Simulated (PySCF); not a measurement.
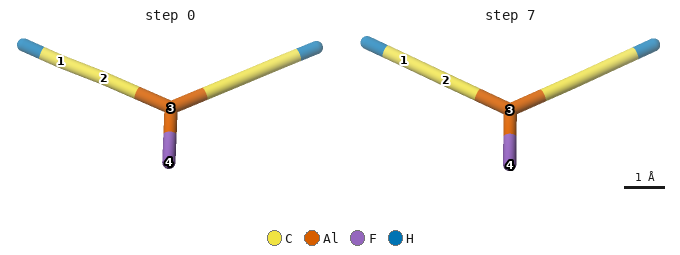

The structure of C$_{4}$H$_{2}$AlF before (left) and after (right) a relaxation, at one scale.

A stick model, seen at a tilt.

The start comes from GFN2-xTB. Its atoms were then displaced at random by about 0.01 Å.

All numbers below come from PBE0-D3(BJ)/def2-SVP geometry optimisation, gas phase (PySCF 2.14.0, density-fitted response routines). 

Q: What changed between the two?

A: The energy falls by 0.091 eV in 7 geometry steps. The atom that moves furthest after the best rigid fit is an H atom (0.12 Å). Largest moves by element: H 0.12 Å, C 0.09 Å, F 0.07 Å, Al 0.07 Å. Near-neighbour distances that change, for instance: Al–C 1.947 → 1.892 Å, C–H 1.036 → 1.077 Å, Al–C 1.920 → 1.893 Å, C–H 1.060 → 1.077 Å. Bond angles that change, for instance: C–Al–F 115.1° → 118.2°, C–C–H 176.9° → 179.8°, C–Al–C 126.0° → 123.1°. The run took 25 s on 1 thread of Arm Neoverse V1, on a shared host.
